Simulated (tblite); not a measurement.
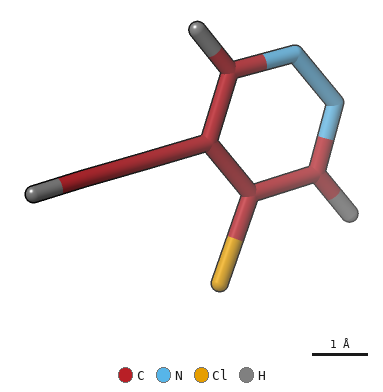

This is the input geometry for a relaxation of C6H3ClN2. The picture is a stick view, seen at a tilt.

The calculation used tblite, GFN2-xTB geometry optimisation, gas phase.

```xyz
12

C     2.9000    0.1763   -0.0672
C     1.6751    0.0150   -0.0372
C     0.2814   -0.1807   -0.0008
C    -0.2167   -1.4600   -0.0201
N    -1.5658   -1.6182    0.0186
N    -2.3921   -0.5840    0.0367
C    -1.9630    0.6901    0.0440
C    -0.5803    0.9034    0.0295
Cl    0.1105    2.5012    0.0341
H     3.9334    0.3387   -0.0998
H     0.4530   -2.3215   -0.0363
H    -2.6344    1.5391    0.0724
```

Question: Where does the relaxation end?

Answer: Over 32 geometry steps the energy falls by 30.4 kJ/mol. The largest move after the best rigid fit is that of Cl9, 0.12 Å. Largest moves by element: Cl 0.12 Å, H 0.11 Å, C 0.07 Å, N 0.02 Å. Some distances before and after: C4–N5 1.359 → 1.312 Å, C1–C2 1.236 → 1.201 Å, C3–C4 1.373 → 1.407 Å, N6–C7 1.344 → 1.317 Å. Bond angles that change, for instance: N6–C7–H12 123.0° → 116.2°, C3–C4–N5 117.9° → 123.2°, N6–C7–C8 117.4° → 122.5°.

The structure at the end:

```xyz
12

C     2.9265    0.1568   -0.0681
C     1.7332    0.0246   -0.0428
C     0.3327   -0.1362   -0.0123
C    -0.2615   -1.4121   -0.0132
N    -1.5595   -1.5997    0.0132
N    -2.3742   -0.5885    0.0438
C    -1.9172    0.6461    0.0492
C    -0.5535    0.9400    0.0223
Cl    0.0140    2.5667    0.0319
H     3.9692    0.2742   -0.0900
H     0.3520   -2.3014   -0.0369
H    -2.6606    1.4288    0.0767
```

After the run, drawn alike:

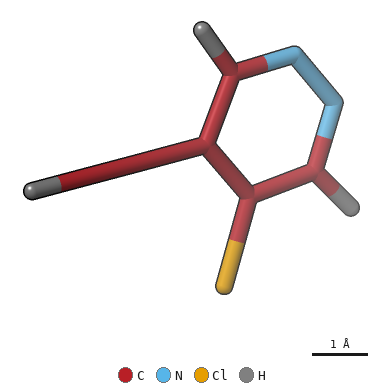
